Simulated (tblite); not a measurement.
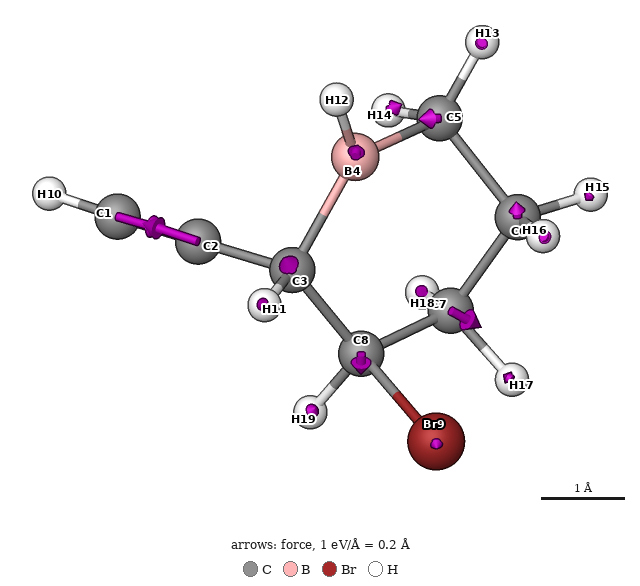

Starting geometry of C$_{7}$H$_{10}$BBr with the computed forces as purple arrows. A ball-and-stick model, seen face on.

Theory: GFN2-xTB geometry optimisation, gas phase in tblite 0.8.0. 

Question: What follows when this structure is relaxed?

Answer: It isn't relaxed: the largest force vector, on C2, is 4.18 eV/Å. The final displacements have little in common with the starting forces (cosine between the two patterns 0.13). After 69 geometry steps the energy has fallen by 63.3 kJ/mol. The atom that moves furthest after the best rigid fit is H14 (0.62 Å). Largest moves by element: H 0.62 Å, Br 0.40 Å, C 0.29 Å, B 0.12 Å. Near-neighbour distances that change, for instance: B4–C5 1.617 → 1.568 Å, C3–C8 1.484 → 1.532 Å, C1–C2 1.238 → 1.198 Å, C7–H17 1.124 → 1.093 Å. Among the angles between lasting bonds that change: B4–C5–C6 103.2° → 115.2°, H13–C5–H14 114.5° → 105.2°, C8–C7–H18 113.2° → 107.2°. Among other motions, torsion angles change about B4–C5 by about 30°, C5–C6 by about 25°. Cost: 0.99 s on 1 thread of Arm Neoverse N1 (shared host).
